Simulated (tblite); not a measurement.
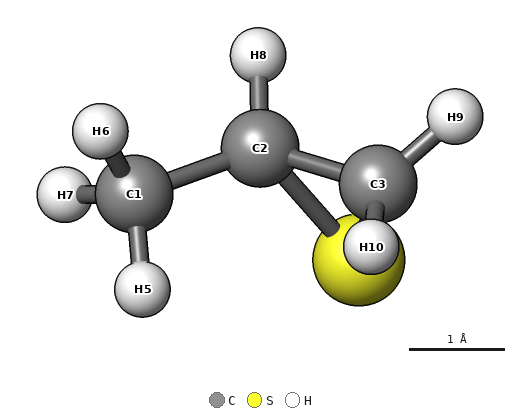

Fig. 1: The input geometry (ball-and-stick view, seen at a tilt; atoms are numbered from 1 in the order of the input).

**C3H6S: molecular dynamics**

System: C3H6S.
Method: GFN2-xTB Langevin dynamics, gas phase (tblite 0.8.0).

### The input
```
{"job": {"dt": 1.5, "steps": 8000, "equilibration": 400, "friction": 0.005, "h_mass": 4.0, "temperature": 500, "xc": "GFN2-xTB", "basis": "xTB", "kind": "md"}, "charge": 0, "multiplicity": 1}
C      1.245283    -0.203005    -0.036447
C     -0.135182     0.006191     0.519649
C     -1.254753     0.374284    -0.378310
S     -1.355839    -1.306355     0.263017
H      1.193361    -0.665605    -1.019437
H      1.755621     0.755872    -0.123878
H      1.827646    -0.846412     0.619547
H     -0.160621     0.412951     1.525896
H     -2.021003     1.048449    -0.019728
H     -1.058982     0.442248    -1.440420
```

The first line tells a small driver script what to run in tblite; the rest is the geometry in Å.

Launch command:
```bash
OMP_NUM_THREADS=1 python <driver script> task.json out
```

### The program's output
```
t/fs     T/K   E - E0/eV
     0.0    641.8     0.0000
   525.0    553.9     0.5089
  1050.0    614.9     0.4729
  1575.0    508.2     0.8862
  2100.0    355.9     0.6485
  2625.0    377.0     0.7679
  3150.0    596.4     0.5273
  3675.0    401.8     0.3513
  4200.0    617.5     0.4213
  4725.0    231.3     0.6106
  5250.0    465.3     0.4001
  5775.0    511.9     0.6191
  6300.0    689.4     0.9074
  6825.0    454.5     0.4406
  7350.0    582.9     0.6615
  7875.0    632.0     0.7944
  8400.0    817.5     0.7514
  8925.0    531.3     0.3613
  9450.0    453.3     0.4331
  9975.0    406.0     0.4977
 10500.0    517.0     0.7100
 11025.0    525.2     0.5153
 11550.0    488.3     0.6984
 12075.0    511.8     0.5070
 12600.0    480.8     0.7457
```

### Trajectory as extended XYZ (Å, eV, eV/Å), 21 of the 25 frames kept, from step=0 to step=8400
```
10
Properties=species:S:1:pos:R:3:forces:R:3 step=0 time_fs=0.0 energy=-345.72115 temperature=641.8
C     1.2453   -0.2030   -0.0364    0.0000  -0.0010  -0.0010
C    -0.1352    0.0062    0.5196    0.0000   0.0020  -0.0010
C    -1.2548    0.3743   -0.3783   -0.0010   0.0010   0.0000
S    -1.3558   -1.3064    0.2630    0.0020   0.0000   0.0000
H     1.1934   -0.6656   -1.0194    0.0000   0.0000  -0.0010
H     1.7556    0.7559   -0.1239   -0.0010   0.0000   0.0000
H     1.8276   -0.8464    0.6195    0.0010  -0.0010   0.0010
H    -0.1606    0.4130    1.5259   -0.0010  -0.0010  -0.0020
H    -2.0210    1.0484   -0.0197    0.0000   0.0000   0.0000
H    -1.0590    0.4422   -1.4404    0.0010  -0.0010   0.0030
10
Properties=species:S:1:pos:R:3:forces:R:3 step=350 time_fs=525.0 energy=-345.21222 temperature=553.9
C     0.6722    0.0102    1.8913   -0.0950  -0.6650  -2.7100
C    -0.6466    0.7686    1.8058    1.5770  -0.3730   1.7780
C    -1.4592    0.8934    0.6122   -1.8080  -0.8330  -0.7470
S    -2.0828   -0.3334    1.8947   -0.0140   0.5760  -0.4870
H     0.7458   -0.7444    1.0041   -0.0640   1.2590   1.3840
H     1.5204    0.6962    1.8269   -0.1430  -0.1600   0.0420
H     0.7098   -0.5706    2.7796    0.1030  -0.2530   0.7340
H    -0.6122    1.5365    2.6379   -0.5600  -0.3890  -1.2900
H    -2.1647    1.7265    0.6136    0.3210  -0.0540  -0.2880
H    -1.4014    0.3619   -0.3958    0.6830   0.8910   1.5830
10
Properties=species:S:1:pos:R:3:forces:R:3 step=700 time_fs=1050.0 energy=-345.24822 temperature=614.9
C     1.1623    1.4686    4.1816   -1.8140   2.4690   0.1370
C    -0.1270    1.1612    3.3632    0.5330  -0.2310   0.6890
C    -0.0027   -0.0615    2.5523    0.3470  -0.3130   0.7500
S    -1.2643   -0.2867    3.8384    1.0820   1.0840  -0.1380
H     1.4489    0.6043    4.6935    0.2270  -1.1860   0.9540
H     1.9911    1.6991    3.4965   -0.5070   0.3170   0.1500
H     0.9983    2.3455    4.9599    0.3650  -1.6840  -1.6370
H    -0.7366    1.9676    2.9080    0.6900  -0.3750   0.6010
H    -0.4013    0.0290    1.5920   -0.4480  -0.3510  -1.4490
H     0.9001   -0.6787    2.6547   -0.4730   0.2700  -0.0560
10
Properties=species:S:1:pos:R:3:forces:R:3 step=1400 time_fs=2100.0 energy=-345.07263 temperature=355.9
C     1.9355    3.6005    3.4029   -1.7810   0.1190  -0.5530
C     1.3813    2.2129    2.8404    2.6090   0.7070   0.9210
C     2.2176    1.1680    2.0972    2.2510   2.7160   0.0040
S     1.9416    0.7486    3.7799   -0.7210  -0.2640   0.4150
H     2.9803    3.5777    3.6804   -0.1490  -0.3190   0.2940
H     1.8178    4.4583    2.7099    0.1990  -0.8550  -0.4760
H     1.2468    4.0061    4.2173    1.0890  -1.2350  -0.4220
H     0.3477    2.2410    2.6913   -1.2740  -0.0910  -0.3420
H     1.9233    0.6470    1.2037   -0.5430  -0.2580   0.2980
H     3.3248    1.5152    1.9984   -1.6810  -0.5200  -0.1400
10
Properties=species:S:1:pos:R:3:forces:R:3 step=1750 time_fs=2625.0 energy=-344.95322 temperature=377.0
C     3.4707    3.5956    4.4424   -1.3950  -3.7300   0.0330
C     2.3703    2.8518    3.5682    0.9120   0.2830   1.9000
C     2.6869    2.0683    2.4063    0.7090  -1.5730  -1.2480
S     2.2918    0.9650    3.7866   -0.4960   1.1200   0.7690
H     4.4763    3.1660    4.3827   -0.4880  -0.6710   0.1140
H     3.5967    4.4994    4.0395    0.0640   3.7710  -1.3890
H     3.1393    3.6603    5.4771    0.0520  -0.1060  -0.1510
H     1.4059    3.3564    3.4794    0.2190  -0.1430   0.6510
H     1.8388    1.9170    1.6729    1.7080   0.4770   0.2030
H     3.7788    1.8574    2.2476   -1.2860   0.5720  -0.8830
10
Properties=species:S:1:pos:R:3:forces:R:3 step=2100 time_fs=3150.0 energy=-345.19390 temperature=596.4
C     3.6781    4.6794    4.2741   -0.3890  -1.2410   1.7760
C     2.5870    3.9382    3.4842    1.4770  -1.9580   1.5600
C     2.7100    2.5810    2.8512   -0.5010   1.3760  -0.9450
S     1.5395    2.6176    4.2187    0.2350   0.3960  -0.5290
H     4.2427    4.1065    5.1168   -1.1310   0.4210  -1.6140
H     4.4182    5.0260    3.5833    0.2490   0.4150  -0.2570
H     3.1546    5.4875    4.8140    0.4930  -0.0880  -0.4440
H     2.0413    4.6006    2.9406   -1.6410   1.8150  -1.3590
H     2.4927    2.4409    1.7545   -0.4210   0.1270   1.3720
H     3.6004    2.1315    3.1167    1.6290  -1.2630   0.4400
10
Properties=species:S:1:pos:R:3:forces:R:3 step=2450 time_fs=3675.0 energy=-345.36989 temperature=401.8
C     4.6625    4.5432    3.5464   -1.9660   0.8240   0.1290
C     3.2195    4.3435    4.0560    0.0080   2.1120   0.1950
C     2.4222    3.1274    3.8906    0.3150  -0.8930  -0.4430
S     3.0351    3.3789    5.5851   -0.5370   0.2640  -0.4930
H     5.2872    3.7350    3.7252    0.8740  -1.6260   0.5180
H     4.4927    4.6151    2.5032    0.3710   0.3630  -1.2650
H     5.1672    5.4336    3.9220   -0.4830   0.0020   0.0650
H     2.5916    5.2947    3.9067    0.9730  -1.0900   0.7410
H     1.3397    3.1552    3.6979    0.5860   0.2100   0.3250
H     2.9172    2.3274    3.3422   -0.1400  -0.1660   0.2280
10
Properties=species:S:1:pos:R:3:forces:R:3 step=2800 time_fs=4200.0 energy=-345.29983 temperature=617.5
C     4.7810    3.0823    1.3145   -2.8490  -0.5630   0.2420
C     3.6261    3.3505    2.3224   -0.2290   0.8840  -0.1160
C     3.2101    2.4519    3.4583    2.5980   0.1460  -1.2500
S     4.1291    3.9530    3.9669   -0.5810  -0.3570  -0.2120
H     5.5736    2.5321    1.8206   -0.0910   0.1160  -0.5580
H     4.1644    2.4951    0.5391    1.7060   0.5410   0.6380
H     5.0660    4.0619    0.9144    0.2320  -0.6050   0.0800
H     2.8301    3.9476    1.8209    0.4740  -0.3030   0.6200
H     2.2199    2.3205    3.8077   -0.5540   0.0470   0.0200
H     3.8951    1.5876    3.4516   -0.7060   0.0930   0.5370
10
Properties=species:S:1:pos:R:3:forces:R:3 step=3500 time_fs=5250.0 energy=-345.32105 temperature=465.3
C     4.4052    4.0152    0.5216   -0.7840   1.3600   1.0520
C     3.9752    4.9984    1.6070   -0.7210  -0.3960   0.2860
C     2.7420    4.7091    2.4268    1.1640   0.6810  -0.0820
S     4.3671    4.6586    3.4071   -1.5720  -0.0400  -1.7020
H     3.9108    3.1325    0.7739   -0.1550  -1.8230   0.2890
H     4.1220    4.2454   -0.4822   -0.4840   0.7560  -0.4670
H     5.4470    3.9867    0.5351    1.6730  -0.5730   0.0680
H     4.1561    6.0373    1.3653   -0.0080   0.1080   0.0690
H     2.1029    5.5756    2.6031    0.2380  -0.2340   0.3470
H     2.1567    3.7953    2.2931    0.6500   0.1620   0.1390
10
Properties=species:S:1:pos:R:3:forces:R:3 step=3850 time_fs=5775.0 energy=-345.10202 temperature=511.9
C     5.2839    3.5579    1.7668   -1.5780   0.0510   2.1550
C     4.7034    4.8733    1.2792    1.7830  -0.9760  -3.0820
C     3.2517    4.9142    1.0126    0.2690   1.0580   2.1470
S     4.0118    5.9498    2.4145   -1.0750   0.7560   0.9150
H     4.4360    3.0097    2.2622    0.3720   0.3340  -0.4300
H     5.6647    2.8567    1.0660    0.6140   0.1030  -0.7170
H     5.9297    3.7361    2.6398    0.3970  -0.0090  -0.7310
H     5.2996    5.4325    0.4714   -0.4510  -0.9380   1.0390
H     2.7774    5.6276    0.3990   -0.1770   0.2500  -1.0420
H     2.5982    4.2498    1.5374   -0.1540  -0.6300  -0.2550
10
Properties=species:S:1:pos:R:3:forces:R:3 step=4200 time_fs=6300.0 energy=-344.81373 temperature=689.4
C     2.3860    4.2360    0.2115    0.8190   0.9640   1.8950
C     2.7486    5.7191    0.2050   -1.9620  -1.6970  -1.5090
C     2.9257    6.3529    1.4642    0.8820   0.6010   3.8220
S     4.4296    6.2125    0.4544    0.4740  -0.1240   0.2320
H     2.9770    3.8059    1.1027   -1.1670   0.2160  -1.3420
H     1.2873    4.1845    0.3533    0.8600  -0.4260  -0.1900
H     2.7711    3.8534   -0.6942   -0.1350  -0.9500  -0.7940
H     2.1441    6.3081   -0.5246    0.6150  -0.4230   0.2280
H     2.6361    7.3709    1.3557   -0.3400   0.8250   1.0920
H     2.9200    5.8834    2.6380   -0.0460   1.0140  -3.4320
10
Properties=species:S:1:pos:R:3:forces:R:3 step=4550 time_fs=6825.0 energy=-345.28058 temperature=454.5
C    -0.0692    7.2781    0.0059   -2.1080   0.9640   1.7460
C     1.1489    7.2934   -0.7612    0.0080   0.1280  -1.7230
C     2.4533    7.6915   -0.2354   -1.1750  -0.8270   2.3630
S     2.2191    5.9338   -0.5035    1.2330  -1.3610  -0.3180
H    -0.0140    6.6432    0.9064    0.1770   0.6390  -0.1530
H    -0.3890    8.3148    0.2186    0.4520  -0.1490   0.6360
H    -0.9443    6.9528   -0.5115   -0.3290  -0.8430  -0.8630
H     1.0187    7.5329   -1.8024   -0.1860   0.0690  -0.5360
H     3.0844    8.1987   -0.8824    1.2400   0.7910  -0.5180
H     2.3976    7.8382    0.8556    0.6870   0.5890  -0.6350
10
Properties=species:S:1:pos:R:3:forces:R:3 step=4900 time_fs=7350.0 energy=-345.05966 temperature=582.9
C    -0.1823    9.3259    1.6601    2.9610  -0.5010   2.4930
C     0.5607    9.0490    0.4409    1.1650   0.2130  -1.8310
C     1.9104    8.4312    0.4215    0.4650   0.1320  -0.8060
S     0.6440    7.3953   -0.3967    0.0980   0.6300   0.8930
H     0.2431    8.8183    2.5453   -0.8040  -0.6020  -0.4520
H    -0.1228   10.3294    1.9842    0.3940   1.5920  -0.1610
H    -1.1321    9.1884    1.3883   -3.9410  -1.1250  -0.0380
H     0.2281    9.8276   -0.2467    0.7750  -0.2180  -0.6530
H     2.7606    8.7152   -0.2616   -1.1380  -0.0110   0.7510
H     2.2448    8.0728    1.3917    0.0250  -0.1120  -0.1970
10
Properties=species:S:1:pos:R:3:forces:R:3 step=5600 time_fs=8400.0 energy=-344.96973 temperature=817.5
C     2.3131    8.9242   -0.0698    1.8170  -0.3700  -0.2460
C     0.9780    8.3768   -0.1294   -1.6240  -1.7660  -0.3310
C     0.0960    8.1159   -1.2652    4.5950  -1.2090  -2.6160
S     0.6157    6.4771   -0.4566   -0.0450   2.7600  -0.2670
H     2.9929    8.2731   -0.6182    0.2380   0.3200  -0.1940
H     2.3647    9.9373   -0.4162   -0.1000   0.4780  -0.6880
H     2.6743    8.9961    0.9471    0.0100  -0.3500   0.3880
H     0.4236    8.7087    0.6835   -1.1430   0.2060   1.7290
H    -0.8819    8.3618   -1.2696   -2.7670   0.5000   0.2490
H     0.5961    8.2840   -2.3297   -0.9820  -0.5700   1.9750
10
Properties=species:S:1:pos:R:3:forces:R:3 step=5950 time_fs=8925.0 energy=-345.35982 temperature=531.3
C     2.2766    9.4168   -2.0538    0.7690   0.3110   0.6630
C     1.4462    8.8587   -0.9056    1.7540  -0.5650  -3.2010
C     0.6467    7.7049   -1.3388   -0.9910   0.4640   2.0610
S     1.9568    7.3691   -0.1394    0.2730  -1.5090   0.2390
H     3.1252   10.0213   -1.7146   -0.2140  -0.0220   0.1120
H     2.6990    8.6418   -2.6833   -0.1210  -0.2580   0.0570
H     1.6403   10.0355   -2.6537   -0.3290   0.3800  -0.3490
H     1.1796    9.5087   -0.1766   -1.3250   2.0840   1.5800
H    -0.3741    7.6929   -0.9843   -0.1160  -0.4310   0.1820
H     0.7862    7.2828   -2.2784    0.2990  -0.4540  -1.3450
10
Properties=species:S:1:pos:R:3:forces:R:3 step=6300 time_fs=9450.0 energy=-345.28804 temperature=453.3
C     2.4345    6.9873   -3.4586    0.9030  -0.1410   0.3730
C     2.8800    7.2814   -2.0341    0.6440   2.2930   0.7280
C     1.8378    7.0637   -0.9943   -1.1740  -0.0770   0.9940
S     3.2316    6.0072   -0.7883    1.0310  -0.6880  -0.7540
H     3.2066    7.0618   -4.2299    0.3030  -0.1250   0.4730
H     2.0811    5.9621   -3.4387   -0.3850   0.0460  -0.3380
H     1.6975    7.7155   -3.7693   -0.4750  -0.1050   0.2170
H     3.5222    8.2411   -1.8492   -0.9690  -1.7060  -0.5730
H     1.6712    7.6187   -0.0278    0.0100   0.0030  -1.5370
H     0.9697    6.4977   -1.3700    0.1140   0.4990   0.4170
10
Properties=species:S:1:pos:R:3:forces:R:3 step=6650 time_fs=9975.0 energy=-345.22345 temperature=406.0
C     3.8446    6.3858   -2.6382   -0.7560   2.4980   1.9310
C     4.4082    7.4902   -1.7205   -2.3010   0.2280   0.0810
C     3.5738    8.7355   -1.4581   -0.9180  -0.6330  -0.1380
S     3.6396    7.5894   -0.0444    0.4200   0.0450  -0.7820
H     4.2280    5.4685   -2.3328    0.4840  -1.5340   0.3840
H     2.8003    6.4973   -2.3943   -0.5980  -0.7250  -0.7970
H     4.1207    6.6190   -3.6243   -0.0210   0.1410  -1.2620
H     5.4422    7.4581   -1.8123    1.7080   0.7790   0.4630
H     3.9489    9.7185   -1.2197    0.6510  -0.1290  -0.1530
H     2.5336    8.8747   -1.8956    1.3310  -0.6700   0.2740
10
Properties=species:S:1:pos:R:3:forces:R:3 step=7000 time_fs=10500.0 energy=-345.01119 temperature=517.0
C     5.1467    5.4044   -1.6054   -3.1070   0.2550  -0.0850
C     4.2228    6.6131   -1.9047    0.8760  -1.1590  -2.1580
C     2.7607    6.8057   -1.6601   -0.6370  -1.1640   0.8730
S     3.8389    7.8867   -0.7959    0.5360   1.6050   1.5800
H     5.9825    5.6975   -1.0982    2.1830   1.0200   1.2430
H     4.6718    4.6331   -0.9724   -0.0990   0.3450  -0.5410
H     5.4278    5.0413   -2.5566    0.2230  -0.8030  -0.7940
H     4.4379    7.0444   -2.9610    0.1290  -0.7140   1.5270
H     2.3809    7.2958   -2.5195   -1.2920   0.1340  -0.3890
H     2.0608    6.2165   -0.9802    1.1880   0.4810  -1.2570
10
Properties=species:S:1:pos:R:3:forces:R:3 step=7700 time_fs=11550.0 energy=-345.02277 temperature=488.3
C     2.7423    7.1844   -0.7614    0.1200  -1.4650  -0.3660
C     3.1591    6.0993   -1.7454   -2.6810   2.2030   0.8090
C     2.8084    4.7489   -1.5206   -0.4650  -0.9840  -1.2430
S     1.8980    5.6419   -3.0057   -0.0210  -1.3070   1.4070
H     3.5751    7.1311   -0.1005    0.4060   0.6540   1.0310
H     2.6398    8.1334   -1.2340    0.0050   0.5630  -0.1960
H     1.8285    6.8956   -0.2671   -0.2270   0.1080   0.2150
H     3.9001    6.4402   -2.3289    3.2580   0.5410  -1.4940
H     3.4930    4.0121   -1.9458   -0.4850  -0.1100   0.4460
H     2.2198    4.5323   -0.6278    0.0910  -0.2020  -0.6090
10
Properties=species:S:1:pos:R:3:forces:R:3 step=8050 time_fs=12075.0 energy=-345.21413 temperature=511.8
C     1.6505    7.1151   -1.6378   -2.3620   0.6200  -0.1470
C     2.2052    6.6220   -2.9382    1.3840  -1.5570   0.6110
C     1.5733    6.1782   -4.2051   -1.4180   0.3750   0.2170
S     2.6682    7.6400   -4.3599   -0.2580  -0.6720   0.1170
H     1.0872    6.3255   -1.0529    1.2150   0.4630  -0.5860
H     2.4856    7.5586   -1.1084   -0.3180  -0.0510   0.3930
H     0.8268    7.8680   -1.7838    0.9370  -0.2300  -0.0360
H     3.0413    5.9484   -2.6158   -0.2590   0.3980  -0.6670
H     1.8439    5.1539   -4.6121   -0.3700   1.6370   0.2590
H     0.4923    6.5439   -4.3036    1.4490  -0.9820  -0.1620
10
Properties=species:S:1:pos:R:3:forces:R:3 step=8400 time_fs=12600.0 energy=-344.97550 temperature=480.8
C     0.3661    7.9920   -4.4896   -0.3620   0.8900   2.0380
C     1.2696    7.2727   -3.5537   -0.1730   0.8500   1.7260
C     2.2630    6.3302   -4.1241   -0.8510   1.7910  -0.7150
S     2.9699    7.8644   -3.5251    0.9160   0.3520  -0.1100
H    -0.5865    7.6038   -4.5946   -1.9970  -1.5340   0.2200
H     0.1508    9.0099   -4.2357    0.2990   0.8680   0.7190
H     0.7279    8.0345   -5.4359    1.6490  -0.0770  -2.7870
H     1.0445    7.2025   -2.4118   -0.4350  -0.3000  -2.2000
H     2.3318    5.5381   -3.4782    0.9660  -2.1920   0.6290
H     2.2986    6.3108   -5.2146   -0.0120  -0.6480   0.4810
```

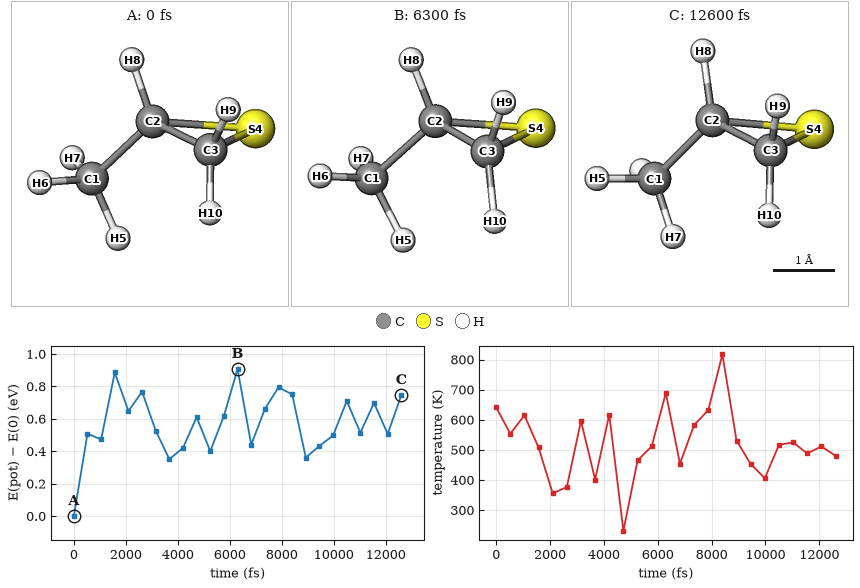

Fig. 2: Frames of the molecular dynamics (ball-and-stick, seen at a tilt) above the curves, on which the letters mark them. The trajectory kept here has 25 frames over 12600 fs. The temperature starts at 642 K, ranges from 231 to 818 K and averages 545 K over the second half. The potential energy ends 0.746 eV above its first value. After an unweighted best fit of the last frame on the first, the root-mean-square displacement is 0.95 Å, and H7 has moved furthest (1.70 Å).

### Results in brief

```json
{"quantity": "outcome", "value": "finished"}
{"quantity": "mean temperature over the second half", "value": "545 K"}
{"quantity": "trajectory", "value": "25 frames kept, 12600 fs"}
{"quantity": "hardware", "value": "1 CPU thread, shared host"}
{"quantity": "wall time", "value": "29 s"}
{"quantity": "peak memory", "value": "0.41 GiB"}
```

Hardware: one thread of Intel Xeon at 2.8 GHz. The machine was shared with other jobs.
